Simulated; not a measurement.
## Single-point calculation of PaBr2 (part 1 of 2)

- system: PaBr2 (Fm-3m, 3 atoms in the cell)
- method: DFT, PBE, plane waves, PAW, Ueff = 3 eV on Pa f

The structure was built on a prototype by a generator; it need not be a known phase. The run did not end well.

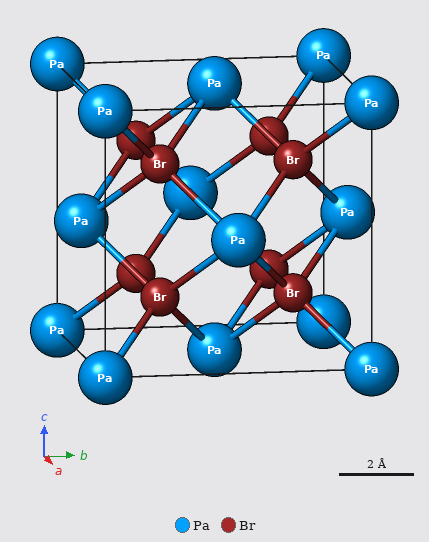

The structure as given in the input (ball-and-stick view of the cell 4 times as large as that of the calculation, set on its symmetry axes, seen slightly off an axis). Near neighbours in the crystal (not all of them lie inside the picture): Pa has 8 Br at 3.17 Å; Br has 4 Pa at 3.17 Å.

Input file
```yaml
crystal:
  lattice:
    - [0.0, 3.6648465776, 3.6648465776]
    - [3.6648465776, 0.0, 3.6648465776]
    - [3.6648465776, 3.6648465776, 0.0]
  atoms:
    - { symbol: Pa, position: [0.0, 0.0, 0.0], spin: 2.0 }
    - { symbol: Br, position: [0.25, 0.25, 0.25] }
    - { symbol: Br, position: [0.75, 0.75, 0.75] }
basis:
  ecutwfc: 420
  ecutrho_ratio: 4
kpoints:
  mp_grid: { grid: [8, 8, 8] }
hamiltonian:
  xc: pbe
  hubbard: { sites: [{ species: Pa, l: f, u_eff: 3.0 }] }
scf:
  occupations: { method: fermi_dirac, width: 0.1 }
output:
  forces: true
  stress: true
magnetization:
  spin_polarized: true
```

Launched with:
```bash
dft run input.yaml --threads 2 --pin off --max-ram 3072MiB --backend cpu --events-out ev --progress --plain --runs-dir out
```

What the program printed
```
Pa: projections on atomic orbitals take those of the free atom [Xe 4f14 5d10] 5f2 6s2 6p6 6d1 7s2, of charge +0.00 (hamiltonian.pseudopotentials.projection_atoms); the dataset's partial waves leave at most 6.5e-5 of an orbital's norm unspanned inside its sphere
Br: projections on atomic orbitals take those of the free atom [Ar 3d10] 4s2 4p5, of charge +0.00 (hamiltonian.pseudopotentials.projection_atoms); the dataset's partial waves leave at most 2.8e-6 of an orbital's norm unspanned inside its sphere
band count auto-derived: 23, from the close of a first SCF at 19 (N_el = 27.0; filled up to band 14; 19 by the electrons, moments and atoms)
Engine: dft, x86_64-unknown-linux-gnu
Pseudopotentials: kind: paw
Pseudopotential: Pa, paw, valence charge 13, recommended cutoff 420 eV (normal), Pa.paw
Pseudopotential: Br, paw, valence charge 7, recommended cutoff 420 eV (normal), Br.paw
Functional definition: PBE
  parameter kappa = 0.804
  parameter beta = 0.06672455060314922
  exchange = pbe_x(kappa = kappa, mu = beta*pi^2/3)
  correlation = pbe_c(beta = beta)
Crystal: 3 atoms, lattice volume = 98.446 Å³
Basis set: ecut = 420 eV, 1917 PW (Γ), exchange–correlation on 72×72×72 points (8 copies of the dense FFT grid, shifted against one another)
Bands: 19, of which v1, the nominal top of the filled ones, is band 14 counted from 1 (13 counted from 0)
Symmetry: 48 space group operations
Space group: Fm-3m (ITA 225), of the structure as read, at distance tolerance 4.6e-5 Å
Magnetic group: BNS 225.116 (UNI 1618), of the structure as read, at distance tolerance 4.6e-5 Å
k-points: 29 of 512
Non-local potential: Pa, projectors of the file, l = 0: 3, l = 1: 2, l = 2: 2, l = 3: 3
Non-local potential: Br, projectors of the file, l = 0: 2, l = 1: 2, l = 2: 2
PAW form: soft (Blöchl's): semilocal exchange-correlation on the pseudo side does not see the compensation charge
PAW one-centre angular grid: Pa, 590 points (default); XC on 64 Gauss nodes
PAW one-centre angular grid: Br, 110 points (default); XC on 64 Gauss nodes
Initial density: superposition of atomic densities (chi_scale 0.1, normalization cell, long waves kept (reshape's long-wave potential 0.00 eV rms))
Starting moments: Σ|m| = 2 μB on 1 of 3 sites
Initial wavefunctions: pseudopotential atomic-orbital guess
Functional: x = pbe(κ = 0.804, μ = 0.2195149727645171), c = pbe(β = 0.06672455060314922)
SCF iter   1: F=—  HF=-19217.916467 eV  |F-HF|=—  |Δ(HF+E_count)|=         —  Δρ=1.13e-1 (↑1.13e-1 ↓2.11e-2)  dr2=2.46e1  dr2_m=3.00e0  M=3.000 μB ∫|m|=3.429 μB  β_m=1.00  ethr=3.10e-3  ⟨swp⟩=5.6  Hψ=4469  notcnv=0
preconditioner: auto → Kerker (q_TF=auto, 2.199 Å⁻¹)  [metal: Δε(μ)=0.006 eV  Ē_g=5.492 eV  σ=0.100 eV  W_gap=0.02  n_scr=14 (ndim 8)  ℏωp=16.3 eV  f_vac=0.023  D(μ)=13.03/eV (n_scr^D=180)]
spin=Collinear: Kerker preconditioning applied to the charge; magnetization (m = ρ↑ − ρ↓) channel mixes plain (no charge-response kernel on spin).
SCF iter   2: F=—  HF=-19214.550600 eV  |F-HF|=—  |Δ(HF+E_count)|=    3.37e0  Δρ=4.23e-2 (↑4.23e-2 ↓2.12e-2)  dr2=7.66e0  dr2_m=1.50e-1  M=3.000 μB ∫|m|=3.208 μB  β_m=1.00  ethr=3.10e-3  ⟨swp⟩=2.7  Hψ=2892  notcnv=0
SCF iter   3: F=—  HF=-19214.333087 eV  |F-HF|=—  |Δ(HF+E_count)|=   2.18e-1  Δρ=8.66e-2 (↑8.66e-2 ↓1.27e-2)  dr2=7.87e0  dr2_m=1.96e0  M=1.700 μB ∫|m|=1.753 μB  β_m=0.30  ethr=3.10e-3  ⟨swp⟩=4.3  Hψ=3962  notcnv=0
SCF iter   4: F=—  HF=-19213.968204 eV  |F-HF|=—  |Δ(HF+E_count)|=   3.65e-1  Δρ=1.25e-2 (↑1.25e-2 ↓6.07e-3)  dr2=2.40e-1  dr2_m=3.52e-2  M=2.832 μB ∫|m|=2.896 μB  β_m=0.30  ethr=3.10e-3  ⟨swp⟩=3.5  Hψ=3228  notcnv=0
SCF iter   5: F=—  HF=-19214.700713 eV  |F-HF|=—  |Δ(HF+E_count)|=   7.33e-1  Δρ=5.31e-2 (↑5.31e-2 ↓8.71e-3)  dr2=5.15e0  dr2_m=4.91e-1  M=2.998 μB ∫|m|=3.137 μB  β_m=1.00  ethr=8.90e-4  ⟨swp⟩=3.4  Hψ=2829  notcnv=0  defer=1
SCF iter   6: F=—  HF=-19214.826903 eV  |F-HF|=—  |Δ(HF+E_count)|=   1.26e-1  Δρ=3.68e-2 (↑3.68e-2 ↓1.37e-2)  dr2=3.50e0  dr2_m=1.34e-1  M=2.994 μB ∫|m|=3.114 μB  β_m=1.00  ethr=8.90e-4  ⟨swp⟩=3.6  Hψ=3343  notcnv=0  defer=1
SCF iter   7: F=—  HF=-19214.863640 eV  |F-HF|=—  |Δ(HF+E_count)|=   3.67e-2  Δρ=2.98e-2 (↑2.98e-2 ↓1.22e-2)  dr2=2.38e0  dr2_m=8.26e-2  M=2.990 μB ∫|m|=3.095 μB  β_m=0.30  ethr=8.90e-4  ⟨swp⟩=4.3  Hψ=3044  notcnv=0  defer=2
Mixer restart at iter 7: flushing history
spin-set hold released at iteration 7 (site moments contracting): the magnetisation degrees of freedom join the quasi-Newton model from the next iteration; the mixer history was flushed
SCF iter   8: F=—  HF=-19214.736265 eV  |F-HF|=—  |Δ(HF+E_count)|=   1.27e-1  Δρ=1.29e-2 (↑1.29e-2 ↓9.63e-3)  dr2=7.37e-1  dr2_m=6.77e-3  M=2.963 μB ∫|m|=3.043 μB  β_m=0.45  ethr=8.90e-4  ⟨swp⟩=4.7  Hψ=2978  notcnv=0
SCF iter   9: F=—  HF=-19214.688263 eV  |F-HF|=—  |Δ(HF+E_count)|=   4.80e-2  Δρ=1.06e-2 (↑1.06e-2 ↓4.44e-3)  dr2=6.10e-2  dr2_m=4.78e-2  M=2.889 μB ∫|m|=2.943 μB  β_m=0.73  ethr=8.90e-4  ⟨swp⟩=4.7  Hψ=2887  notcnv=0
SCF iter  10: F=—  HF=-19214.714746 eV  |F-HF|=—  |Δ(HF+E_count)|=   2.65e-2  Δρ=1.24e-3 (↑1.07e-3 ↓1.24e-3)  dr2=8.35e-3  dr2_m=5.66e-4  M=2.942 μB ∫|m|=3.009 μB  β_m=0.73  ethr=2.26e-4  ⟨swp⟩=3.4  Hψ=2565  notcnv=0
SCF iter  11: F=—  HF=-19214.718313 eV  |F-HF|=—  |Δ(HF+E_count)|=   3.57e-3  Δρ=1.94e-3 (↑1.94e-3 ↓4.93e-4)  dr2=9.93e-3  dr2_m=7.62e-4  M=2.961 μB ∫|m|=3.035 μB  β_m=0.86  ethr=3.09e-5  ⟨swp⟩=2.6  Hψ=2114  notcnv=0
SCF iter  12: F=—  HF=-19214.719000 eV  |F-HF|=—  |Δ(HF+E_count)|=   6.87e-4  Δρ=1.27e-3 (↑1.27e-3 ↓1.80e-4)  dr2=2.21e-3  dr2_m=3.40e-4  M=2.961 μB ∫|m|=3.035 μB  β_m=0.93  ethr=3.09e-5  ⟨swp⟩=2.9  Hψ=2007  notcnv=0
SCF iter  13: F=—  HF=-19214.719210 eV  |F-HF|=—  |Δ(HF+E_count)|=   2.11e-4  Δρ=8.50e-5 (↑8.50e-5 ↓7.62e-5)  dr2=6.53e-5  dr2_m=1.10e-6  M=2.965 μB ∫|m|=3.041 μB  β_m=0.97  ethr=8.20e-6  ⟨swp⟩=2.5  Hψ=1687  notcnv=0
SCF iter  14: F=—  HF=-19214.719324 eV  |F-HF|=—  |Δ(HF+E_count)|=   1.13e-4  Δρ=1.41e-4 (↑1.41e-4 ↓2.80e-5)  dr2=4.30e-5  dr2_m=4.80e-6  M=2.964 μB ∫|m|=3.041 μB  β_m=0.98  ethr=2.42e-7  ⟨swp⟩=2.6  Hψ=1778  notcnv=0
SCF iter  15: F=—  HF=-19214.719347 eV  |F-HF|=—  |Δ(HF+E_count)|=   2.38e-5  Δρ=4.63e-5 (↑4.63e-5 ↓5.25e-6)  dr2=3.99e-6  dr2_m=4.84e-7  M=2.963 μB ∫|m|=3.040 μB  β_m=0.99  ethr=1.59e-7  ⟨swp⟩=2.4  Hψ=1770  notcnv=0
SCF iter  16: F=-19214.719349 eV  HF=-19214.719349 eV  |F-HF|=3.73e-8  |Δ(HF+E_count)|=   1.56e-6  Δρ=3.89e-6 (↑3.89e-6 ↓8.11e-7)  dr2=2.75e-8  dr2_m=3.31e-9  M=2.963 μB ∫|m|=3.039 μB  ethr=3.70e-10  ⟨swp⟩=6.4  Hψ=6843  notcnv=0
SCF 1, on 19 bands, converged in 16 iterations: F = -19214.719349 eV; the run's SCF on all bands comes behind
  greatest PAW one-centre occupation: 0.984 electrons in one spin orbital (limit 2), on the Pa atom at site 0 (counted from 0), in its partial waves of l = 0
The result of the SCF on 19 bands, without a stress, told ahead of the SCF on all bands, whose result is the run's:
SCF converged after 16 iterations
Magnetization: 2.9630 μB (14.9815 up, 12.0185 down)
Absolute magnetization: 3.0390 μB (∫|ρ↑−ρ↓|, with the PAW one-centre terms)
Spin contamination: 0.0068 ħ² per cell (⟨S²⟩ above its minimum at these occupations)
Per-site moments (μB) at R_I (Å): [(2.256044401850183, 1.309213222834299), (0.017677729822059205, 1.3092132228342992), (0.017677729822059195, 1.309213222834299)]
Free energy (F): -19214.719349 eV
Harris-Foulkes:  -19214.719349 eV  (|F-HF|=3.73e-8)
Internal energy: -19214.535624 eV  (E = F + TS)
E sigma→0 (E₀):  -19214.627487 eV
Entropy (-TS):   -0.183725 eV (-61.242 meV/atom)
Fermi energy:    9.549779 eV
--- Per-component energies (eV) ---
  E_band       = -78.052172
  E_kinetic    = 512.890302
  E_local      = -1108.689730  (includes V_loc(G=0)·N_el)
  E_nonlocal   = 362.765702
  E_hartree    = 339.911485
  E_xc         = -754.309652
  E_vxc        = -373.245866  (∫ρ·V_xc dr)
  E_hubbard    = 1.008971  (on-site DFT+U / exact-exchange correction)
  E_vhub       = -1.655742  (the Hubbard potential's part of the band-sum identity)
  E_paw        = -16974.010436  (= ΣΔE_a)
  E_vpaw       = -149.934959  (= ΣTr[D̂ρ^β])
  E_aug_tail   = 0.000004  (compensation charges beyond the density's cutoff)
  E_ewald      = -1594.102270
  E_smearing   = -0.183725  (= −TS)
  E_closure    = -0.000000  (closes the sum)
  Σ components = -19214.719349   (vs F -19214.719349, Δ=0.00e0)
--- Forces (eV/Å), atoms counted from 1 ---
  atom   1  Pa    -0.00000000     0.00000000     0.00000000
  atom   2  Br    -0.00000000    -0.00000000     0.00000000
  atom   3  Br    -0.00000000    -0.00000000     0.00000000
  max |Σ_I F_I| component: 9.25e-18 eV/Å
--- Band table (eV; the first three rows and the last of 58) ---
  k-point 0 ↑: bands = ["-32.5950", "-9.7156", "-9.7156", "-9.7156", "-8.3983", "-7.5359", "2.5585", "2.5585", "2.5585", "4.8195", "4.8195", "4.8195", "8.9909", "9.1982", "9.1982", "9.4690", "9.4690", "9.4690", "12.2734"]
  k-point 1 ↑: bands = ["-32.5947", "-9.8057", "-9.7187", "-9.7187", "-8.2656", "-7.5720", "2.6281", "2.6281", "2.7212", "4.5366", "4.7071", "4.7071", "9.2557", "9.2557", "9.4419", "9.4706", "9.5558", "9.5558", "11.8104"]
  k-point 2 ↑: bands = ["-32.5942", "-9.9730", "-9.7261", "-9.7261", "-8.0404", "-7.6062", "2.8147", "2.8147", "3.1177", "3.9784", "4.4434", "4.4434", "9.3340", "9.3340", "9.4747", "9.7440", "9.7440", "10.3879", "11.0944"]
  k-point 28 ↓: bands = ["-31.3512", "-9.1425", "-9.1425", "-8.6441", "-7.3432", "-7.3432", "2.4228", "2.9390", "3.9298", "3.9298", "4.7360", "5.0147", "10.4010", "10.8750", "11.3183", "11.3183", "12.4450", "12.9280", "12.9280"]
Bands: 23, of which v1, the nominal top of the filled ones, is band 14 counted from 1 (13 counted from 0)
Initial density: handed on by an earlier stage of this run
Starting moments: Σ|m| = 2 μB on 1 of 3 sites; this step starts from the density that it was given
iter 1 solved again at ethr=2.22e-7 eV; its pass at ethr=3.10e-3 eV (dr2=6.00e-5 eV) is discarded
```

The run behind this (3 atoms in its input) was stopped at its time limit after 1.8 min of wall time on 2 threads of Intel Xeon Platinum 8259CL (Skylake/Cascade Lake), with a peak memory of 1.1 GiB. The host was shared, and the program was a development build.
